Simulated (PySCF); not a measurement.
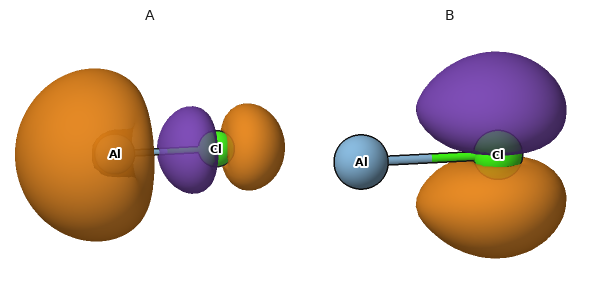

*AlCl. Two frontier orbitals, each drawn at the value that holds 80 % of its norm (orange and purple are the two phases), in no order; of a degenerate pair one member is drawn.*

Level of theory: PBE0/6-311G(d,p), non-relativistic, at a bond length of 2.163 Å in PySCF 2.14.0.

Label each orbital by symmetry, say whether it is occupied, and order them by energy.

Answer. Orbital B: π, occupied, −9.26 eV; mainly on Cl (95 %).
Orbital A: σ, occupied, −7.14 eV; mainly on Al (85 %).
